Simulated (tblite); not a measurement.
## C$_{4}$H$_{10}$SSi: geometry relaxation (part 1 of 2)

C$_{4}$H$_{10}$SSi, SMILES S[SiH2]CC1CC1, computed with GFN2-xTB geometry optimisation, gas phase (tblite 0.8.0).

It belongs to a series of runs on one base structure; here: H on Si replaced by SH.

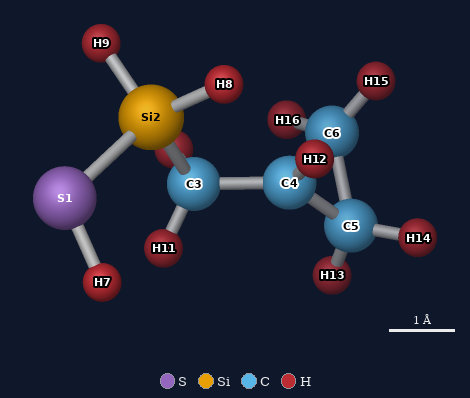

*The starting structure (ball-and-stick view, seen at a tilt; atoms are numbered from 1 in the order of the input).*

Bond lengths as drawn: C–C 1.47 to 1.54 Å, C–H 1.09 to 1.14 Å, C–Si 1.87 Å, H–S 1.43 Å, H–Si 1.47 to 1.50 Å and S–Si 2.17 Å.

Input file:
```
{"job": {"kind": "relax", "xc": "GFN2-xTB", "basis": "xTB"}, "charge": 0, "multiplicity": 1}
S      3.602000     0.561500     0.140400
Si     1.878800    -0.731000     0.361600
C      0.429400     0.106600    -0.468900
C     -0.652800     0.239900     0.533800
C     -1.986800     0.831500     0.338500
C     -1.873800    -0.653000     0.233100
H      3.085600     1.888500     0.230700
H      1.578600    -0.984900     1.806800
H      2.200100    -2.009400    -0.278100
H      0.089000    -0.604700    -1.257200
H      0.738500     1.035100    -0.972300
H     -0.291500     0.083600     1.602300
H     -2.248600     1.438200    -0.526800
H     -2.529700     1.176600     1.253600
H     -2.157100    -1.315800     1.060800
H     -1.869100    -1.053800    -0.802300
```

The first line tells a small driver script what to run in tblite; the rest is the geometry in Å.

Launch command:
```bash
OMP_NUM_THREADS=1 python <driver script> task.json out
```

The program's output:
```
step      E/eV     max force
  0    -506.34898    2.158
  1    -506.56716    1.155
  2    -506.65901    0.663
  3    -506.69756    0.622
  4    -506.75044    0.739
  5    -506.80199    0.657
  6    -506.84567    0.614
  7    -506.87328    0.375
  8    -506.89335    0.294
  9    -506.90779    0.285
 10    -506.91913    0.234
 11    -506.92969    0.283
 12    -506.94113    0.282
 13    -506.95251    0.296
 14    -506.96199    0.226
 15    -506.96924    0.256
 16    -506.97600    0.233
 17    -506.98337    0.249
 18    -506.99036    0.269
 19    -506.99597    0.178
 20    -507.00037    0.180
 21    -507.00452    0.179
 22    -507.00876    0.163
 23    -507.01187    0.133
 24    -507.01363    0.115
 25    -507.01504    0.107
 26    -507.01688    0.142
 27    -507.01914    0.156
 28    -507.02122    0.132
 29    -507.02266    0.097
 30    -507.02380    0.098
 31    -507.02508    0.105
 32    -507.02657    0.113
 33    -507.02798    0.109
 34    -507.02916    0.128
 35    -507.03027    0.118
 36    -507.03149    0.104
 37    -507.03286    0.126
 38    -507.03421    0.113
 39    -507.03535    0.111
 40    -507.03627    0.082
 41    -507.03705    0.063
 42    -507.03776    0.060
 43    -507.03844    0.092
 44    -507.03919    0.088
 45    -507.03999    0.073
 46    -507.04082    0.085
 47    -507.04167    0.075
 48    -507.04271    0.103
 49    -507.04422    0.114
 50    -507.04654    0.136
 51    -507.04988    0.179
 52    -507.05405    0.207
 53    -507.05894    0.202
 54    -507.06368    0.296
 55    -507.07092    0.254
 56    -507.07681    0.181
 57    -507.08020    0.134
 58    -507.08250    0.108
 59    -507.08435    0.132
 60    -507.08641    0.184
 61    -507.08865    0.157
 62    -507.09155    0.092
 63    -507.09429    0.112
 64    -507.09714    0.121
 65    -507.10063    0.120
 66    -507.10229    0.097
 67    -507.10345    0.088
 68    -507.10476    0.124
 69    -507.10625    0.122
 70    -507.10816    0.071
 71    -507.10850    0.048
 72    -507.10882    0.041
 73    -507.10905    0.037
 74    -507.10924    0.028
 75    -507.10936    0.023
 76    -507.10947    0.025
 77    -507.10960    0.027
 78    -507.10977    0.032
 79    -507.10995    0.034
 80    -507.11007    0.024
 81    -507.11014    0.021
 82    -507.11021    0.020
 83    -507.11031    0.027
 84    -507.11046    0.032
 85    -507.11063    0.038
 86    -507.11081    0.038
 87    -507.11100    0.033
 88    -507.11123    0.043
 89    -507.11156    0.048
 90    -507.11204    0.060
 91    -507.11261    0.060
 92    -507.11315    0.051
 93    -507.11356    0.049
 94    -507.11392    0.047
 95    -507.11434    0.054
 96    -507.11495    0.057
 97    -507.11569    0.076
 98    -507.11611    0.138
 99    -507.11724    0.098
100    -507.11821    0.079
101    -507.11967    0.101
102    -507.12080    0.072
103    -507.12161    0.106
104    -507.12215    0.053
105    -507.12257    0.060
106    -507.12328    0.076
107    -507.12400    0.076
108    -507.12516    0.061
109    -507.12581    0.044
110    -507.12624    0.046
111    -507.12632    0.099
112    -507.12676    0.049
113    -507.12710    0.047
114    -507.12794    0.067
115    -507.12871    0.065
116    -507.12935    0.050
117    -507.12964    0.037
118    -507.12979    0.035
119    -507.12991    0.021
120    -507.12996    0.011
121    -507.13000    0.009
```

Trajectory as extended XYZ (Å, eV, eV/Å), 14 of the 122 frames kept, from step=0 to step=121:
```
16
Properties=species:S:1:pos:R:3:forces:R:3 step=0 energy=-506.34898
S     3.6020    0.5615    0.1404   -0.3130   1.1590   0.1430
Si    1.8788   -0.7310    0.3616    0.6830  -0.2820   0.5880
C     0.4294    0.1066   -0.4689    0.3020  -0.0420  -1.1440
C    -0.6528    0.2399    0.5338   -0.3920  -1.5510   1.4490
C    -1.9868    0.8315    0.3385   -1.4340   0.7160   1.0000
C    -1.8738   -0.6530    0.2331    0.8710  -0.0730  -0.1820
H     3.0856    1.8885    0.2307    0.3060  -1.6190  -0.0690
H     1.5786   -0.9849    1.8068    0.3230   0.1180  -0.5160
H     2.2001   -2.0094   -0.2781    0.1610   0.1920   0.0580
H     0.0890   -0.6047   -1.2572    0.2140   0.7490   0.1810
H     0.7385    1.0351   -0.9723   -0.3100  -0.1030   0.1690
H    -0.2915    0.0836    1.6023   -0.6910   0.7400  -1.2730
H    -2.2486    1.4382   -0.5268    0.2700  -0.3210   0.1110
H    -2.5297    1.1766    1.2536    0.6290  -0.0640  -0.8150
H    -2.1571   -1.3158    1.0608   -0.3350   0.3960  -0.7720
H    -1.8691   -1.0538   -0.8023   -0.2830  -0.0160   1.0730
16
Properties=species:S:1:pos:R:3:forces:R:3 step=9 energy=-506.90779
S     3.7001    0.5585    0.1690   -0.2210   0.0300  -0.0080
Si    1.9622   -0.7098    0.3420   -0.0310  -0.0220  -0.0330
C     0.4420    0.1145   -0.4752   -0.0460  -0.0110   0.2660
C    -0.6860    0.1474    0.5500    0.0180  -0.1240  -0.1990
C    -2.0113    0.8142    0.3457    0.0060  -0.1800  -0.2210
C    -1.9044   -0.6850    0.2687   -0.0380   0.0250   0.0310
H     3.0122    1.6954    0.2366    0.1300  -0.0550   0.0010
H     1.7014   -0.9465    1.7654    0.0970   0.0720  -0.0530
H     2.3138   -1.9735   -0.2838    0.0930  -0.0070  -0.0880
H     0.1364   -0.4887   -1.3321   -0.0450   0.0430   0.0380
H     0.6605    1.1042   -0.8848   -0.0060   0.0640   0.2010
H    -0.3520    0.2151    1.5780    0.0460  -0.2070  -0.0040
H    -2.2009    1.3737   -0.5557   -0.0290  -0.0300  -0.0790
H    -2.4689    1.2331    1.2288   -0.0640   0.0710  -0.0510
H    -2.3529   -1.3175    1.0278    0.0880   0.2500  -0.0270
H    -1.9599   -1.1258   -0.7242    0.0020   0.0820   0.2250
16
Properties=species:S:1:pos:R:3:forces:R:3 step=19 energy=-506.99597
S     3.7030    0.5518    0.1166   -0.0610  -0.0800  -0.0720
Si    1.9843   -0.7455    0.3142   -0.0120   0.0970  -0.0540
C     0.4366    0.1102   -0.4255    0.0080   0.0260   0.1140
C    -0.7128    0.0980    0.5638   -0.0100  -0.0260  -0.0050
C    -2.0055    0.8105    0.2917   -0.0660  -0.1350  -0.0950
C    -1.9533   -0.6909    0.2864   -0.0140  -0.0300   0.0620
H     3.0431    1.6895    0.2528    0.0050   0.0570   0.0220
H     1.8035   -0.9220    1.7578    0.0150  -0.0750  -0.0830
H     2.4028   -1.9661   -0.3662   -0.0730   0.0630   0.0440
H     0.1265   -0.3750   -1.3560    0.0500   0.0590   0.1170
H     0.6635    1.1504   -0.6821    0.0480  -0.0410  -0.0170
H    -0.4007    0.1147    1.6017    0.0120   0.0500  -0.0070
H    -2.1549    1.3005   -0.6583    0.1060   0.0530  -0.0010
H    -2.5002    1.3054    1.1180    0.0470  -0.0480  -0.0980
H    -2.4167   -1.2188    1.1061   -0.0290  -0.0520  -0.0400
H    -2.0268   -1.2037   -0.6650   -0.0250   0.0810   0.1130
16
Properties=species:S:1:pos:R:3:forces:R:3 step=28 energy=-507.02122
S     3.6877    0.5608    0.0222    0.0250  -0.0670  -0.0230
Si    1.9878   -0.7383    0.3058    0.0400   0.0100  -0.0060
C     0.4355    0.1291   -0.3757    0.0030  -0.0210   0.0180
C    -0.7267    0.0837    0.5918   -0.0070   0.0100   0.0250
C    -2.0012    0.7941    0.2566   -0.1040  -0.0730  -0.0370
C    -1.9674   -0.7068    0.3021    0.0200   0.0150   0.0100
H     3.0812    1.7095    0.2770   -0.0320   0.0030   0.0220
H     1.8459   -0.9797    1.7386    0.0330   0.0020   0.0370
H     2.3739   -1.9510   -0.3970   -0.0180  -0.0100  -0.0320
H     0.1357   -0.3273   -1.3205    0.0040   0.0620  -0.0080
H     0.6747    1.1761   -0.5937   -0.0550  -0.0410  -0.0230
H    -0.4308    0.1275    1.6327   -0.0080   0.0000   0.0360
H    -2.0718    1.2629   -0.7139   -0.0300   0.0080   0.0150
H    -2.5259    1.3228    1.0387    0.0090   0.0030  -0.0360
H    -2.4589   -1.2094    1.1245    0.0270   0.0480  -0.0540
H    -2.0474   -1.2450   -0.6331    0.0930   0.0510   0.0540
16
Properties=species:S:1:pos:R:3:forces:R:3 step=37 energy=-507.03286
S     3.6810    0.5483   -0.0545    0.0180  -0.0770   0.0080
Si    1.9890   -0.7420    0.3062    0.0090  -0.0040  -0.0240
C     0.4305    0.1445   -0.3329    0.0190   0.0280  -0.0440
C    -0.7373    0.1000    0.6256    0.0000   0.0680   0.0010
C    -2.0097    0.7863    0.2301   -0.1120  -0.0580  -0.0030
C    -1.9541   -0.7121    0.3102    0.0280   0.0110  -0.0120
H     3.1019    1.6821    0.3076   -0.0140   0.0180   0.0180
H     1.9089   -1.0125    1.7397    0.0180   0.0390   0.0040
H     2.3181   -1.9471   -0.4385    0.0060  -0.0170  -0.0110
H     0.1310   -0.2925   -1.2878   -0.0270   0.0010   0.0220
H     0.6601    1.1928   -0.5511    0.0370   0.0030   0.0410
H    -0.4624    0.1687    1.6715    0.0040   0.0210  -0.0070
H    -2.0599    1.2380   -0.7507    0.0150  -0.0210   0.0350
H    -2.5693    1.3245    0.9809    0.0020  -0.0230  -0.0100
H    -2.4765   -1.2052    1.1184    0.0380   0.0180  -0.0650
H    -1.9588   -1.2648   -0.6186   -0.0390  -0.0080   0.0480
16
Properties=species:S:1:pos:R:3:forces:R:3 step=47 energy=-507.04167
S     3.6847    0.5071   -0.1040    0.0320  -0.0250  -0.0220
Si    1.9825   -0.7575    0.2912   -0.0260   0.0170   0.0080
C     0.4302    0.1785   -0.2974    0.0000   0.0220  -0.0720
C    -0.7501    0.1327    0.6450    0.0050   0.0680  -0.0130
C    -2.0365    0.7683    0.2037   -0.0310  -0.0150   0.0110
C    -1.9333   -0.7232    0.3143    0.0300  -0.0060   0.0300
H     3.1414    1.6310    0.3393    0.0180   0.0050   0.0050
H     1.9713   -0.9990    1.7316   -0.0370  -0.0200  -0.0040
H     2.2683   -1.9612   -0.4768   -0.0180   0.0110   0.0360
H     0.1096   -0.2242   -1.2596    0.0340   0.0030  -0.0530
H     0.6917    1.2245   -0.4884   -0.0050   0.0230   0.0490
H    -0.4917    0.2432    1.6922   -0.0290  -0.0430  -0.0200
H    -2.0674    1.2061   -0.7836   -0.0210  -0.0260   0.0190
H    -2.6388    1.2944    0.9297    0.0340   0.0050  -0.0120
H    -2.4594   -1.2134    1.1186   -0.0150  -0.0170   0.0150
H    -1.9101   -1.2984   -0.5997    0.0280  -0.0040   0.0240
16
Properties=species:S:1:pos:R:3:forces:R:3 step=56 energy=-507.07681
S     3.6983    0.3391   -0.2557   -0.0030  -0.0920  -0.0030
Si    1.9024   -0.7483    0.2611   -0.0060   0.0150   0.0630
C     0.4304    0.3509   -0.2565    0.0960   0.0300  -0.1500
C    -0.7811    0.2474    0.6349    0.0080   0.0030   0.0210
C    -2.1336    0.6791    0.1405    0.0710  -0.0600   0.0440
C    -1.8309   -0.7792    0.3548   -0.0730   0.0990  -0.0560
H     3.4023    1.4450    0.4115   -0.0020  -0.0070  -0.0080
H     1.9577   -0.9944    1.7003   -0.0370   0.0550   0.0150
H     2.0206   -2.0090   -0.4593   -0.0210   0.0740  -0.0430
H     0.1539    0.0928   -1.2841   -0.0390   0.0710   0.0750
H     0.7629    1.3951   -0.2798   -0.0520  -0.0150  -0.0200
H    -0.5532    0.4570    1.6735   -0.0760  -0.0350   0.0350
H    -2.2162    1.0464   -0.8740    0.0180  -0.0710   0.0690
H    -2.8075    1.1714    0.8313    0.1030  -0.0610  -0.0720
H    -2.3064   -1.2868    1.1803    0.0110   0.0040  -0.0070
H    -1.7072   -1.3973   -0.5227    0.0020  -0.0080   0.0360
```

Time and hardware: the GFN2-xTB geometry optimisation behind this (16 atoms in its input) needed 2.6 s of wall time on one thread of Intel Xeon at 2.5 GHz, with a peak memory of 0.18 GiB. The host was shared with other jobs.
